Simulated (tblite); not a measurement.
## Geometry relaxation of C5H3FN2O

System: C5H3FN2O.
Method: GFN2-xTB geometry optimisation, gas phase (tblite 0.8.0).

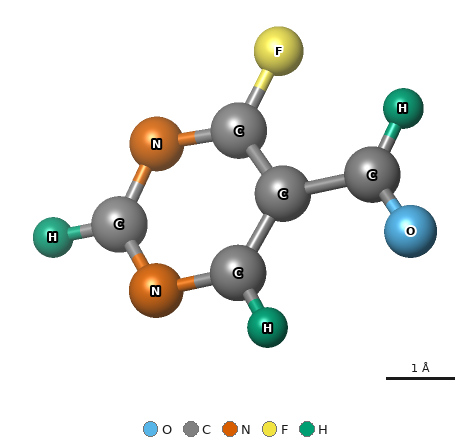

Fig. 1: The starting structure (ball-and-stick view, seen at a tilt). Bond lengths as drawn: C–C 1.36 to 1.47 Å, C–F 1.34 Å, C–H 1.09 to 1.11 Å, C–N 1.34 to 1.35 Å and C–O 1.22 Å.

**Input file**
```
{"job": {"xc": "GFN2-xTB", "basis": "xTB", "kind": "relax"}, "charge": 0, "multiplicity": 1}
O     -2.662400    -0.876800    -0.595600
C     -2.037700     0.003200    -0.028500
C     -0.566500    -0.021500    -0.014600
C      0.156400    -0.984300    -0.657700
N      1.506800    -1.008900    -0.640900
C      2.108100    -0.006200     0.009100
N      1.497200     0.994600     0.655200
C      0.156600     0.958600     0.627800
F     -0.491900     1.937200     1.264800
H     -2.537500     0.822100     0.521000
H     -0.322500    -1.809600    -1.188400
H      3.194600    -0.009200     0.021800
```

The first line tells a small driver script what to run in tblite; the rest is the geometry in Å.

Launch command:
```bash
OMP_NUM_THREADS=1 python <driver script> task.json out
```

**Log**
```
step      E/eV     max force
  0    -730.26303    2.494
  1    -730.33399    2.217
  2    -730.37323    0.881
  3    -730.38328    0.334
  4    -730.39056    0.273
  5    -730.39887    0.159
  6    -730.40028    0.138
  7    -730.40191    0.079
  8    -730.40248    0.048
  9    -730.40263    0.035
 10    -730.40263    0.035
 11    -730.40268    0.028
 12    -730.40278    0.026
 13    -730.40281    0.027
 14    -730.40283    0.016
 15    -730.40286    0.008
 16    -730.40286    0.006
 17    -730.40286    0.005
 18    -730.40287    0.005
 19    -730.40287    0.004
```

**Trajectory as extended XYZ (Å, eV, eV/Å), 9 of the 12 frames kept, from step=0 to step=19**
```
12
Properties=species:S:1:pos:R:3:forces:R:3 step=0 energy=-730.26303
O    -2.6624   -0.8768   -0.5956    0.2970   1.0520   0.6000
C    -2.0377    0.0032   -0.0285   -0.7850  -1.4200  -0.6800
C    -0.5665   -0.0215   -0.0146   -1.1280   0.6920   0.2520
C     0.1564   -0.9843   -0.6577    1.9990  -1.3530  -0.6290
N     1.5068   -1.0089   -0.6409   -0.7880   0.9180   0.4480
C     2.1081   -0.0062    0.0091   -0.7690  -0.2090  -0.0670
N     1.4972    0.9946    0.6552   -0.9640  -0.6000  -0.3980
C     0.1566    0.9586    0.6278    1.7740   0.8340   0.5520
F    -0.4919    1.9372    1.2648    0.3540  -0.1500  -0.0880
H    -2.5375    0.8221    0.5210    0.1680  -0.0990  -0.1380
H    -0.3225   -1.8096   -1.1884    0.0790   0.2960   0.1340
H     3.1946   -0.0092    0.0218   -0.2370   0.0390   0.0130
12
Properties=species:S:1:pos:R:3:forces:R:3 step=1 energy=-730.33399
O    -2.6581   -0.8617   -0.5870   -1.4030  -1.4110  -0.9770
C    -2.0489   -0.0170   -0.0382    0.7830   1.2800   1.0020
C    -0.5826   -0.0117   -0.0110    0.7950  -0.1680  -0.2420
C     0.1849   -1.0036   -0.6667   -0.6870   0.5330   0.5080
N     1.4955   -0.9958   -0.6345    0.5490   0.0470  -0.0440
C     2.0972   -0.0092    0.0081   -0.0960   0.1380   0.1300
N     1.4834    0.9860    0.6495    0.6590  -0.1260  -0.0680
C     0.1819    0.9705    0.6357   -0.7530  -0.3010  -0.2170
F    -0.4869    1.9351    1.2636    0.3590   0.1830   0.1290
H    -2.5350    0.8207    0.5190    0.1670  -0.1880  -0.1770
H    -0.3214   -1.8054   -1.1865    0.0820  -0.0190  -0.0520
H     3.1912   -0.0086    0.0220   -0.4560   0.0320   0.0080
12
Properties=species:S:1:pos:R:3:forces:R:3 step=5 energy=-730.39887
O    -2.6966   -0.8689   -0.5955   -0.1090  -0.1060  -0.0480
C    -2.0495   -0.0294   -0.0355   -0.0080   0.1040  -0.0040
C    -0.5760   -0.0117   -0.0191   -0.0030  -0.0730   0.0220
C     0.1842   -0.9993   -0.6526   -0.0520   0.0680  -0.0170
N     1.5033   -0.9919   -0.6375   -0.0340  -0.0660  -0.0180
C     2.0884   -0.0068    0.0117    0.0750   0.0410   0.0040
N     1.4885    0.9850    0.6511   -0.0300  -0.0170   0.0140
C     0.1781    0.9689    0.6321   -0.1180   0.0050  -0.0100
F    -0.4527    1.9473    1.2722    0.0970   0.1010   0.0580
H    -2.5220    0.8096    0.5083    0.0470  -0.0310   0.0010
H    -0.3113   -1.7988   -1.1849    0.0160  -0.0570  -0.0210
H     3.1667   -0.0047    0.0236    0.1200   0.0300   0.0190
12
Properties=species:S:1:pos:R:3:forces:R:3 step=6 energy=-730.40028
O    -2.7012   -0.8697   -0.5960   -0.0300  -0.0370  -0.0020
C    -2.0505   -0.0308   -0.0365   -0.0370   0.0320  -0.0490
C    -0.5767   -0.0125   -0.0193   -0.0310  -0.0220   0.0470
C     0.1845   -0.9986   -0.6521   -0.0680   0.0150  -0.0510
N     1.5028   -0.9926   -0.6381    0.0360   0.0100   0.0290
C     2.0887   -0.0061    0.0120    0.0160   0.0000  -0.0180
N     1.4875    0.9849    0.6517   -0.0020  -0.0520  -0.0170
C     0.1770    0.9693    0.6319   -0.1060  -0.0060  -0.0050
F    -0.4475    1.9501    1.2739    0.0570   0.0850   0.0450
H    -2.5199    0.8080    0.5072    0.0210  -0.0020   0.0180
H    -0.3099   -1.7988   -1.1849    0.0110  -0.0510  -0.0160
H     3.1664   -0.0038    0.0241    0.1340   0.0290   0.0180
12
Properties=species:S:1:pos:R:3:forces:R:3 step=10 energy=-730.40263
O    -2.7085   -0.8720   -0.5965    0.0040   0.0060   0.0000
C    -2.0549   -0.0323   -0.0411   -0.0170  -0.0030   0.0100
C    -0.5811   -0.0146   -0.0173   -0.0110   0.0030  -0.0120
C     0.1833   -0.9973   -0.6543    0.0070   0.0000   0.0060
N     1.5029   -0.9924   -0.6373    0.0020   0.0020  -0.0100
C     2.0914   -0.0059    0.0114    0.0030  -0.0070   0.0050
N     1.4841    0.9812    0.6509    0.0040  -0.0120  -0.0130
C     0.1723    0.9695    0.6322    0.0170  -0.0130   0.0110
F    -0.4370    1.9588    1.2786    0.0090  -0.0060  -0.0120
H    -2.5169    0.8067    0.5073   -0.0300   0.0160   0.0060
H    -0.3072   -1.8022   -1.1860    0.0150  -0.0040  -0.0010
H     3.1727   -0.0003    0.0260   -0.0030   0.0170   0.0080
12
Properties=species:S:1:pos:R:3:forces:R:3 step=12 energy=-730.40278
O    -2.7086   -0.8719   -0.5967    0.0060   0.0200   0.0160
C    -2.0561   -0.0319   -0.0400   -0.0140  -0.0030  -0.0110
C    -0.5817   -0.0142   -0.0180    0.0050  -0.0040   0.0130
C     0.1836   -0.9973   -0.6539   -0.0070   0.0020  -0.0070
N     1.5033   -0.9922   -0.6381   -0.0040  -0.0090  -0.0020
C     2.0917   -0.0066    0.0115    0.0090  -0.0020  -0.0100
N     1.4846    0.9804    0.6501   -0.0010   0.0030   0.0160
C     0.1731    0.9682    0.6329   -0.0130  -0.0030  -0.0130
F    -0.4362    1.9583    1.2777    0.0080   0.0010  -0.0010
H    -2.5194    0.8079    0.5077   -0.0130  -0.0070  -0.0030
H    -0.3058   -1.8025   -1.1861    0.0100  -0.0040  -0.0010
H     3.1726    0.0011    0.0267    0.0140   0.0070   0.0030
12
Properties=species:S:1:pos:R:3:forces:R:3 step=13 energy=-730.40281
O    -2.7085   -0.8716   -0.5965   -0.0170  -0.0080  -0.0030
C    -2.0565   -0.0319   -0.0399    0.0120   0.0240   0.0060
C    -0.5818   -0.0142   -0.0179   -0.0030  -0.0100   0.0090
C     0.1836   -0.9973   -0.6539   -0.0030   0.0020  -0.0060
N     1.5033   -0.9923   -0.6383   -0.0030  -0.0050   0.0010
C     2.0920   -0.0068    0.0114    0.0010   0.0060  -0.0050
N     1.4847    0.9803    0.6502   -0.0020  -0.0070   0.0100
C     0.1731    0.9679    0.6328   -0.0020   0.0050  -0.0090
F    -0.4359    1.9583    1.2775    0.0050   0.0030   0.0010
H    -2.5201    0.8080    0.5077   -0.0080  -0.0090  -0.0040
H    -0.3054   -1.8027   -1.1861    0.0070  -0.0050  -0.0020
H     3.1728    0.0015    0.0269    0.0140   0.0030   0.0010
12
Properties=species:S:1:pos:R:3:forces:R:3 step=17 energy=-730.40286
O    -2.7096   -0.8710   -0.5960   -0.0030   0.0010   0.0000
C    -2.0570   -0.0311   -0.0398   -0.0030  -0.0040   0.0000
C    -0.5822   -0.0148   -0.0173    0.0000   0.0010  -0.0010
C     0.1835   -0.9973   -0.6542    0.0010  -0.0030   0.0010
N     1.5033   -0.9922   -0.6385    0.0020   0.0020  -0.0030
C     2.0926   -0.0068    0.0111   -0.0020  -0.0010   0.0020
N     1.4847    0.9793    0.6508    0.0010   0.0030   0.0030
C     0.1732    0.9678    0.6324   -0.0010  -0.0020   0.0020
F    -0.4350    1.9586    1.2771    0.0020   0.0020  -0.0010
H    -2.5220    0.8079    0.5076    0.0020   0.0010  -0.0010
H    -0.3041   -1.8035   -1.1865    0.0030   0.0000   0.0010
H     3.1737    0.0024    0.0272    0.0010  -0.0020  -0.0020
12
Properties=species:S:1:pos:R:3:forces:R:3 step=19 energy=-730.40287
O    -2.7102   -0.8708   -0.5960    0.0000   0.0000   0.0000
C    -2.0572   -0.0312   -0.0398    0.0000   0.0000   0.0010
C    -0.5822   -0.0149   -0.0173   -0.0010   0.0000   0.0000
C     0.1836   -0.9974   -0.6541    0.0000   0.0010  -0.0010
N     1.5035   -0.9919   -0.6387   -0.0010  -0.0010  -0.0010
C     2.0926   -0.0067    0.0113   -0.0020   0.0000  -0.0010
N     1.4848    0.9792    0.6511   -0.0010   0.0010   0.0020
C     0.1731    0.9677    0.6325   -0.0020  -0.0030   0.0000
F    -0.4348    1.9589    1.2771    0.0000  -0.0010  -0.0020
H    -2.5220    0.8080    0.5075    0.0030   0.0010   0.0000
H    -0.3038   -1.8037   -1.1866    0.0030   0.0020   0.0020
H     3.1738    0.0023    0.0270    0.0010   0.0000  -0.0010
```

**Summary**

| quantity | value |
| --- | --- |
| outcome | converged |
| total energy | −730.4029 eV |
| hardware | 1 CPU thread, shared host |
| peak memory | 0.86 GiB |

The GFN2-xTB geometry optimisation behind this (12 atoms in its input) took 0.09 s of wall time on one thread of Intel Xeon Platinum 8488C. The machine was shared with other jobs.
